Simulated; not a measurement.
C₂H₈AlCl: geometry relaxation (part 3 of 3)

The same run, continued: C₂H₈AlCl; RKS PBE0-D4/def2-TZVP. The geometry is a transition state displaced along its imaginary mode. The reaction was set up to form Al1–Cl7 and C2–H6 and to break Al1–C2 and H6–Cl7 (atoms counted from 1 in the order of the input); sticks are drawn by distance alone.

Geometry of the input (Å):
```
Al -1.0252  1.0405  0.6075
C  -0.1470  -0.0773  -0.7405
C  0.4314  -1.4380  -0.3452
H  -1.5914  0.2889  1.8629
H  -1.6031  2.5070  0.1838
H  1.2235  1.0973  0.3921
Cl 1.3966  1.7415  1.4743
H  -0.9811  -0.2345  -1.3627
H  0.5423  0.4654  -1.4348
H  0.6287  -2.0804  -1.1880
H  -0.2773  -1.9437  0.3507
H  1.4026  -1.3666  0.1999
```

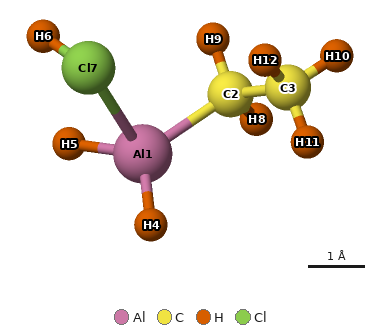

The geometry at step 46 of the log (ball-and-stick view, seen at a tilt; atoms are numbered from 1 in the order of the input).

Trajectory as extended XYZ, continued
```
12
Properties=species:S:1:pos:R:3:forces:R:3 step=34 energy=-21315.42815
Al   -1.0022    0.9843    0.5565    0.0001  -0.0694  -0.0157
C    -0.3209   -0.2147   -0.8489    0.0178   0.0171   0.0075
C     0.3299   -1.5129   -0.3745    0.0043  -0.0041  -0.0016
H    -1.5575    0.3675    1.9158   -0.0104   0.0036   0.0294
H    -1.3560    2.4895    0.1756    0.0034   0.0424  -0.0025
H     1.8786    2.0319    0.6267    0.0037   0.0115  -0.0040
Cl    1.3253    1.5303    1.6707   -0.0043  -0.0025   0.0013
H    -1.1739   -0.4468   -1.5020   -0.0110  -0.0001  -0.0056
H     0.3674    0.3475   -1.4942    0.0056  -0.0147  -0.0030
H     0.6551   -2.1463   -1.2061   -0.0032  -0.0030  -0.0004
H    -0.3573   -2.1065    0.2350   -0.0032   0.0093  -0.0040
H     1.2115   -1.3235    0.2456   -0.0026   0.0099  -0.0013
12
Properties=species:S:1:pos:R:3:forces:R:3 step=36 energy=-21315.42944
Al   -0.9883    0.9746    0.5536   -0.0048  -0.0003  -0.0117
C    -0.3230   -0.2260   -0.8581    0.0025   0.0060   0.0070
C     0.3221   -1.5250   -0.3790    0.0020  -0.0100   0.0008
H    -1.5569    0.3719    1.9158    0.0029  -0.0097  -0.0023
H    -1.3096    2.4935    0.1836    0.0063   0.0066  -0.0016
H     1.8426    2.1450    0.6656   -0.0617  -0.0703   0.1235
Cl    1.3442    1.5054    1.6674    0.0616   0.0785  -0.1225
H    -1.1796   -0.4566   -1.5074   -0.0032   0.0027   0.0034
H     0.3676    0.3287   -1.5071   -0.0029  -0.0044   0.0090
H     0.6411   -2.1655   -1.2077   -0.0014  -0.0017   0.0016
H    -0.3667   -2.1104    0.2364   -0.0024  -0.0007  -0.0021
H     1.2065   -1.3354    0.2371    0.0012   0.0033  -0.0049
12
Properties=species:S:1:pos:R:3:forces:R:3 step=37 energy=-21315.43048
Al   -0.9802    0.9744    0.5495    0.0009  -0.0049  -0.0076
C    -0.3235   -0.2312   -0.8609   -0.0069  -0.0012  -0.0082
C     0.3183   -1.5319   -0.3815    0.0007   0.0047   0.0127
H    -1.5508    0.3686    1.9090   -0.0029  -0.0052   0.0048
H    -1.2911    2.4970    0.1841    0.0055   0.0018  -0.0027
H     1.8265    2.1940    0.6941   -0.0049   0.0037   0.0057
Cl    1.3520    1.5020    1.6660    0.0068   0.0039  -0.0035
H    -1.1850   -0.4598   -1.5048    0.0003   0.0021   0.0004
H     0.3664    0.3180   -1.5147    0.0002   0.0003   0.0040
H     0.6302   -2.1770   -1.2092   -0.0021   0.0027  -0.0009
H    -0.3696   -2.1120    0.2401    0.0004   0.0000  -0.0009
H     1.2067   -1.3418    0.2285    0.0020  -0.0078  -0.0039
12
Properties=species:S:1:pos:R:3:forces:R:3 step=39 energy=-21315.43181
Al   -0.9528    0.9695    0.5439   -0.0018  -0.0096   0.0055
C    -0.3213   -0.2451   -0.8687   -0.0104  -0.0059  -0.0100
C     0.3054   -1.5531   -0.3883   -0.0030   0.0092   0.0066
H    -1.5356    0.3645    1.8987   -0.0073   0.0013   0.0011
H    -1.2333    2.5004    0.1849    0.0051   0.0019  -0.0001
H     1.7578    2.3403    0.7639   -0.0440  -0.0930   0.1096
Cl    1.3830    1.4942    1.6607    0.0486   0.0998  -0.1138
H    -1.1922   -0.4636   -1.5039    0.0074  -0.0009   0.0016
H     0.3715    0.2916   -1.5290    0.0020   0.0023   0.0019
H     0.5954   -2.2087   -1.2158   -0.0002   0.0031   0.0019
H    -0.3834   -2.1178    0.2465    0.0044   0.0019  -0.0011
H     1.2057   -1.3722    0.2071   -0.0009  -0.0101  -0.0030
12
Properties=species:S:1:pos:R:3:forces:R:3 step=40 energy=-21315.43235
Al   -0.9432    0.9650    0.5429   -0.0043   0.0036  -0.0124
C    -0.3213   -0.2521   -0.8715   -0.0070  -0.0030  -0.0016
C     0.2995   -1.5628   -0.3912   -0.0029   0.0016  -0.0027
H    -1.5372    0.3642    1.8947    0.0057   0.0005   0.0021
H    -1.2104    2.4988    0.1859    0.0020   0.0061   0.0001
H     1.7372    2.4118    0.8050   -0.0634  -0.1296   0.1171
Cl    1.4011    1.4924    1.6445    0.0619   0.1251  -0.1099
H    -1.1944   -0.4667   -1.5049    0.0041  -0.0032   0.0017
H     0.3731    0.2812   -1.5330    0.0014   0.0003   0.0059
H     0.5797   -2.2220   -1.2192    0.0014  -0.0001   0.0032
H    -0.3891   -2.1216    0.2490    0.0016   0.0004  -0.0011
H     1.2051   -1.3881    0.1978   -0.0005  -0.0019  -0.0024
12
Properties=species:S:1:pos:R:3:forces:R:3 step=42 energy=-21315.43422
Al   -0.9229    0.9626    0.5407    0.0012  -0.0021   0.0001
C    -0.3196   -0.2617   -0.8749   -0.0075   0.0057  -0.0112
C     0.2916   -1.5771   -0.3954   -0.0056   0.0007   0.0053
H    -1.5312    0.3691    1.8894    0.0015   0.0043  -0.0036
H    -1.1544    2.5051    0.1913   -0.0023   0.0011  -0.0020
H     1.6527    2.5015    0.8586   -0.0360  -0.1211   0.0959
Cl    1.4378    1.4837    1.6193    0.0407   0.1186  -0.0903
H    -1.1966   -0.4698   -1.5049    0.0018  -0.0043   0.0009
H     0.3775    0.2651   -1.5386    0.0008  -0.0012   0.0062
H     0.5614   -2.2407   -1.2233    0.0015   0.0013   0.0015
H    -0.3983   -2.1281    0.2500    0.0007  -0.0016  -0.0009
H     1.2023   -1.4094    0.1880    0.0032  -0.0015  -0.0018
12
Properties=species:S:1:pos:R:3:forces:R:3 step=43 energy=-21315.43407 accepted=F
Al   -0.9028    0.9631    0.5377   -0.0272  -0.0155  -0.0051
C    -0.3201   -0.2694   -0.8791    0.0016   0.0102  -0.0104
C     0.2866   -1.5864   -0.3986   -0.0062   0.0003   0.0069
H    -1.5246    0.3797    1.8846    0.0070   0.0048  -0.0030
H    -1.1220    2.5078    0.1858    0.0163   0.0035   0.0062
H     1.5887    2.5645    0.9150   -0.0325  -0.2781   0.1840
Cl    1.4732    1.4716    1.5996    0.0296   0.2837  -0.1885
H    -1.2025   -0.4745   -1.5024    0.0018  -0.0011   0.0064
H     0.3762    0.2511   -1.5483    0.0007  -0.0030   0.0053
H     0.5482   -2.2543   -1.2256    0.0021   0.0008   0.0015
H    -0.4024   -2.1316    0.2529    0.0014  -0.0009  -0.0012
H     1.2018   -1.4213    0.1786    0.0052  -0.0048  -0.0019
12
Properties=species:S:1:pos:R:3:forces:R:3 step=44 energy=-21315.43521
Al   -0.9224    0.9607    0.5345    0.0101   0.0207   0.0059
C    -0.3267   -0.2662   -0.8803    0.0052  -0.0136   0.0189
C     0.2890   -1.5774   -0.3940    0.0135  -0.0037  -0.0069
H    -1.5310    0.3770    1.8858   -0.0026  -0.0052   0.0071
H    -1.1414    2.5064    0.1876    0.0100  -0.0007   0.0033
H     1.6278    2.5295    0.8961   -0.0112  -0.0221   0.0219
Cl    1.4720    1.4668    1.6009   -0.0134   0.0228  -0.0316
H    -1.2031   -0.4799   -1.5087    0.0066   0.0030  -0.0030
H     0.3712    0.2606   -1.5425   -0.0035  -0.0012  -0.0107
H     0.5646   -2.2412   -1.2197   -0.0009  -0.0078  -0.0045
H    -0.3989   -2.1314    0.2509   -0.0035   0.0055   0.0015
H     1.1990   -1.4048    0.1896   -0.0102   0.0023  -0.0020
12
Properties=species:S:1:pos:R:3:forces:R:3 step=46 energy=-21315.43606
Al   -0.9117    0.9626    0.5340    0.0069  -0.0161   0.0039
C    -0.3261   -0.2702   -0.8818    0.0029   0.0063  -0.0138
C     0.2876   -1.5826   -0.3966   -0.0089   0.0058   0.0097
H    -1.5248    0.3789    1.8848    0.0003   0.0066  -0.0076
H    -1.1179    2.5102    0.1893    0.0020   0.0045   0.0004
H     1.5964    2.5566    0.9221   -0.0090  -0.0095   0.0124
Cl    1.4777    1.4651    1.5883    0.0013   0.0106  -0.0147
H    -1.2052   -0.4824   -1.5067   -0.0059  -0.0006   0.0025
H     0.3689    0.2530   -1.5504    0.0010  -0.0029   0.0060
H     0.5600   -2.2501   -1.2208   -0.0021   0.0099   0.0053
H    -0.4017   -2.1316    0.2512    0.0006  -0.0050  -0.0009
H     1.1971   -1.4094    0.1868    0.0108  -0.0096  -0.0032
12
Properties=species:S:1:pos:R:3:forces:R:3 step=47 energy=-21315.43667
Al   -0.9013    0.9626    0.5337   -0.0120  -0.0145  -0.0044
C    -0.3258   -0.2733   -0.8834    0.0067   0.0109  -0.0065
C     0.2861   -1.5862   -0.3973   -0.0100   0.0018   0.0016
H    -1.5262    0.3848    1.8813    0.0067   0.0033  -0.0039
H    -1.0990    2.5121    0.1908    0.0082   0.0064   0.0000
H     1.5629    2.5806    0.9465   -0.0104  -0.0677   0.0461
Cl    1.4927    1.4597    1.5738    0.0047   0.0704  -0.0464
H    -1.2078   -0.4843   -1.5047   -0.0042  -0.0013   0.0054
H     0.3685    0.2471   -1.5550    0.0007  -0.0049   0.0067
H     0.5543   -2.2551   -1.2215   -0.0007   0.0045   0.0046
H    -0.4026   -2.1327    0.2532    0.0014  -0.0030  -0.0008
H     1.1983   -1.4151    0.1827    0.0090  -0.0059  -0.0024
12
Properties=species:S:1:pos:R:3:forces:R:3 step=49 energy=-21315.43774
Al   -0.8781    0.9655    0.5264   -0.0272  -0.0307  -0.0162
C    -0.3260   -0.2821   -0.8889    0.0082   0.0126  -0.0055
C     0.2799   -1.5965   -0.3995   -0.0070   0.0003  -0.0004
H    -1.5111    0.3978    1.8740    0.0089   0.0082   0.0053
H    -1.0632    2.5172    0.1819    0.0202   0.0084   0.0086
H     1.4817    2.6441    1.0381    0.0068  -0.1700   0.0773
Cl    1.5361    1.4522    1.5290   -0.0172   0.1790  -0.0792
H    -1.2149   -0.4907   -1.5012   -0.0002   0.0006   0.0071
H     0.3673    0.2291   -1.5682   -0.0003  -0.0055   0.0019
H     0.5353   -2.2722   -1.2221    0.0006   0.0001   0.0018
H    -0.4066   -2.1343    0.2606    0.0019   0.0007   0.0001
H     1.1998   -1.4299    0.1701    0.0053  -0.0037  -0.0008
12
Properties=species:S:1:pos:R:3:forces:R:3 step=50 energy=-21315.43903
Al   -0.8726    0.9641    0.5210   -0.0086   0.0193   0.0005
C    -0.3276   -0.2876   -0.8927   -0.0043  -0.0043  -0.0021
C     0.2786   -1.6016   -0.4021    0.0003   0.0005   0.0094
H    -1.5090    0.4072    1.8726    0.0111   0.0055  -0.0109
H    -1.0357    2.5222    0.1826    0.0039  -0.0223   0.0040
H     1.4504    2.6662    1.0804   -0.0040  -0.0183   0.0097
Cl    1.5473    1.4603    1.5131   -0.0016   0.0146  -0.0073
H    -1.2202   -0.4978   -1.4988   -0.0005   0.0012   0.0016
H     0.3630    0.2191   -1.5773    0.0020   0.0050  -0.0011
H     0.5271   -2.2809   -1.2237   -0.0003  -0.0005  -0.0026
H    -0.4043   -2.1358    0.2647    0.0027   0.0027   0.0002
H     1.2032   -1.4351    0.1602   -0.0007  -0.0034  -0.0014
12
Properties=species:S:1:pos:R:3:forces:R:3 step=52 energy=-21315.43928
Al   -0.8693    0.9664    0.5165    0.0047  -0.0040   0.0052
C    -0.3284   -0.2890   -0.8952    0.0002   0.0022   0.0012
C     0.2786   -1.6018   -0.4017    0.0000   0.0004  -0.0035
H    -1.5015    0.4129    1.8703   -0.0014   0.0018  -0.0025
H    -1.0273    2.5237    0.1793    0.0017  -0.0021  -0.0008
H     1.4295    2.6687    1.1024    0.0013  -0.0114   0.0083
Cl    1.5529    1.4552    1.5057   -0.0029   0.0143  -0.0076
H    -1.2225   -0.5007   -1.4986   -0.0012  -0.0018  -0.0017
H     0.3610    0.2164   -1.5821   -0.0009  -0.0012  -0.0013
H     0.5206   -2.2851   -1.2220   -0.0004   0.0001   0.0018
H    -0.4009   -2.1317    0.2718   -0.0002   0.0009   0.0012
H     1.2072   -1.4348    0.1537   -0.0010   0.0008  -0.0002
12
Properties=species:S:1:pos:R:3:forces:R:3 step=53 energy=-21315.43937
Al   -0.8620    0.9675    0.5086    0.0040  -0.0003  -0.0050
C    -0.3326   -0.2943   -0.9012    0.0138   0.0096   0.0128
C     0.2785   -1.6033   -0.4020   -0.0004  -0.0064  -0.0230
H    -1.4970    0.4215    1.8633   -0.0026  -0.0023   0.0071
H    -1.0110    2.5248    0.1708   -0.0026   0.0102  -0.0008
H     1.4067    2.6866    1.1586    0.0075  -0.0766   0.0200
Cl    1.5652    1.4531    1.4893   -0.0103   0.0734  -0.0201
H    -1.2305   -0.5098   -1.4971   -0.0007  -0.0042   0.0009
H     0.3525    0.2079   -1.5949   -0.0040  -0.0079  -0.0004
H     0.5085   -2.2943   -1.2196    0.0015  -0.0012   0.0097
H    -0.3932   -2.1257    0.2850   -0.0011   0.0006   0.0001
H     1.2149   -1.4337    0.1395   -0.0051   0.0052  -0.0014
12
Properties=species:S:1:pos:R:3:forces:R:3 step=55 energy=-21315.43951
Al   -0.8612    0.9687    0.5080    0.0036   0.0016   0.0009
C    -0.3321   -0.2943   -0.9010    0.0020   0.0019   0.0012
C     0.2790   -1.6034   -0.4027   -0.0011  -0.0001  -0.0035
H    -1.4959    0.4231    1.8636   -0.0017  -0.0003   0.0000
H    -1.0101    2.5269    0.1707   -0.0015   0.0000  -0.0006
H     1.4044    2.6839    1.1603   -0.0014   0.0058  -0.0014
Cl    1.5644    1.4530    1.4893    0.0018  -0.0067   0.0019
H    -1.2315   -0.5105   -1.4947   -0.0009  -0.0016  -0.0003
H     0.3514    0.2061   -1.5974   -0.0010  -0.0012   0.0000
H     0.5103   -2.2946   -1.2195    0.0006  -0.0002   0.0012
H    -0.3931   -2.1260    0.2838   -0.0003  -0.0002   0.0005
H     1.2145   -1.4329    0.1399    0.0000   0.0009   0.0000
12
Properties=species:S:1:pos:R:3:forces:R:3 step=56 energy=-21315.43953
Al   -0.8598    0.9696    0.5067   -0.0006  -0.0006  -0.0001
C    -0.3328   -0.2949   -0.9018    0.0010   0.0007  -0.0012
C     0.2794   -1.6032   -0.4029   -0.0008   0.0008   0.0003
H    -1.4957    0.4250    1.8621   -0.0006  -0.0002   0.0005
H    -1.0088    2.5277    0.1689    0.0007   0.0005  -0.0001
H     1.4020    2.6845    1.1684   -0.0004   0.0021  -0.0006
Cl    1.5660    1.4514    1.4877    0.0003  -0.0023   0.0005
H    -1.2334   -0.5124   -1.4934   -0.0006  -0.0001   0.0005
H     0.3491    0.2045   -1.6004   -0.0004  -0.0006   0.0000
H     0.5098   -2.2956   -1.2189    0.0003   0.0001  -0.0002
H    -0.3914   -2.1250    0.2855    0.0000  -0.0001   0.0001
H     1.2157   -1.4315    0.1381    0.0011  -0.0003   0.0002
```

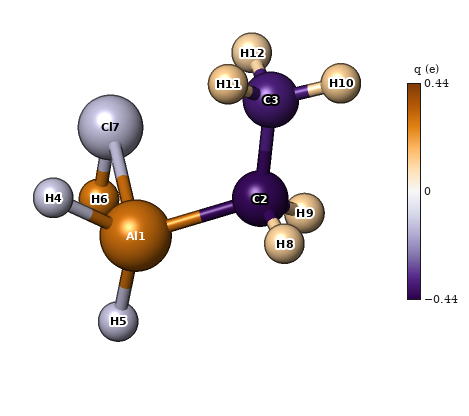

Mulliken charges, as the colour of each atom (ball-and-stick view, seen at a tilt; atoms are numbered from 1 in the order of the input). By element: Al +0.30, C −0.41 to −0.37, H −0.14 to +0.29 and Cl −0.14 e.

Summary

| quantity | value |
| --- | --- |
| outcome | converged |
| total energy | −21315.4396 eV |
| mean-field energy | −21315.2458 eV |
| dispersion energy | −0.1938 eV |
| SCF solution under orbital rotations | stable |
| largest force (length of the vector) at the end | 0.002 eV/Å |
| dipole moment | 2.20 D |
| hardware | 4 threads of Arm Neoverse V1, 23 GiB of memory available, shared host |
| wall time | 2.6 min (CPU time 9.6 min) |
| peak memory | 0.47 GiB |
